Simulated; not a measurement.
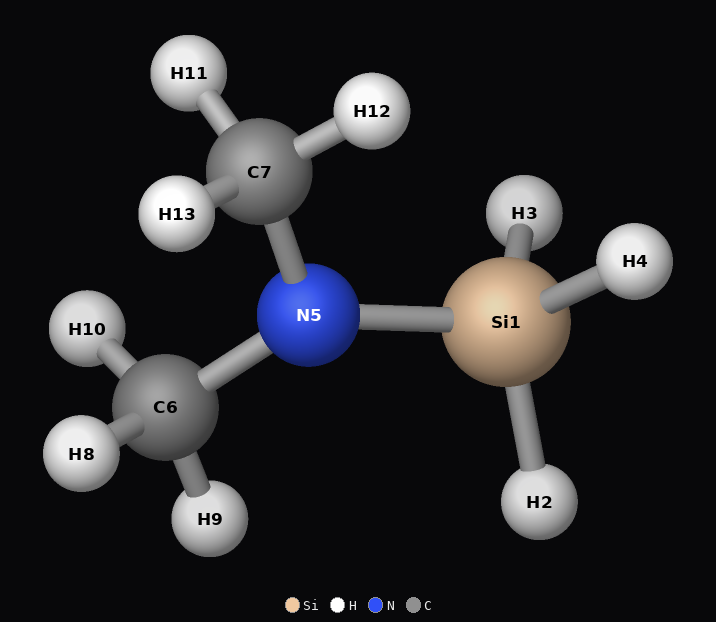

The atoms are numbered. Computed geometry: PBE0-D4/def2-TZVP optimisation.

### What is the geometry at C6?

C6 has 4 neighbours (N5 at 1.44, H8 at 1.10, H9 at 1.09, H10 at 1.10 Å); the arrangement is tetrahedral.

### How are the neighbours of atom 1 arranged?

Si1 has 4 neighbours (H2 at 1.49, H3 at 1.50, H4 at 1.49, N5 at 1.72 Å); the arrangement is tetrahedral.

The PBE0-D4/def2-TZVP relaxation behind this (13 atoms in its input) took 2.4 s on one NVIDIA H100 GPU, with 4 threads of AMD EPYC 7R13. The host and GPU were shared with other jobs. The program was a development build.
